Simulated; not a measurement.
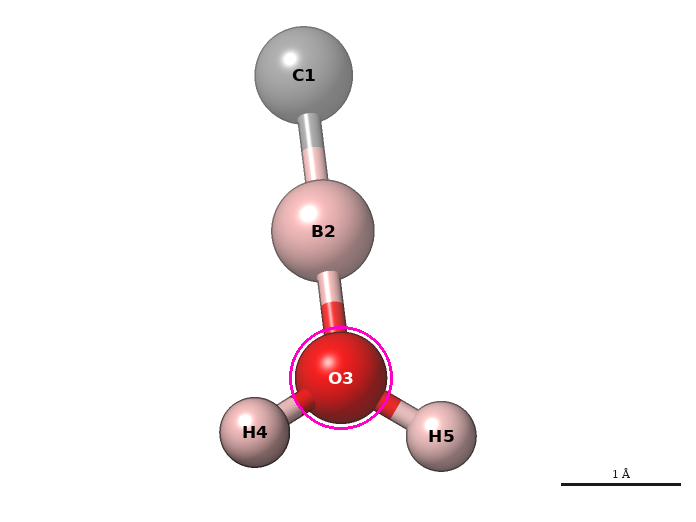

Orthographic view. Atoms fade into the background with distance from the viewer. The species has charge +1 and is a spin singlet. The geometry was computed by an optimisation with PBE0-D4/def2-TZVP. No frequency run is at hand to confirm it as a minimum.

Q: Which atoms are bonded to the circled atom?

A: The circled atom is O3; it is bonded to B2, H4, H5.

Q: Which atom is farthest from the viewer?

A: C1, 1.0 Å behind the mean position.

Q: Which atom is nearest the viewer?

A: H4, 0.7 Å in front of the mean position.

Run time: the PBE0-D4/def2-TZVP run behind this (5 atoms in its input) needed 12 s on 2 threads of Arm Neoverse V1. The host was shared with other jobs. The program was a development build.
